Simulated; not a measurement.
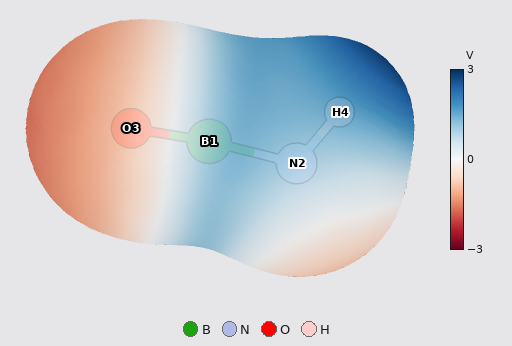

BHNO (SMILES [NH]B=O) (doublet). The electrostatic potential painted on the density surface at 0.002 e/bohr³, seen across its widest extent; the colour scale runs from red (negative) to blue (positive).

Geometry: PBE0-D3(BJ)/def2-SVP.

Theory: isolated molecule in a Gaussian basis; Kohn-Sham density functional theory, functional PBE0.

Describe the electrostatic potential map.

Answer. The most negative region (about −1.6 V, or −37 kcal/mol for a unit charge) lies over O3, the most positive (about +2.8 V, or +65 kcal/mol for a unit charge) over H4. O3 is a likely acceptor of a hydrogen bond.

What dipole moment does the calculation give?

Answer. Its dipole moment is 2.99 D.

Run time: the run behind this (4 atoms in its input) took 2.2 s on one thread of Intel Xeon 6975P-C (Granite Rapids). The host was shared with other jobs. The program was a development build.
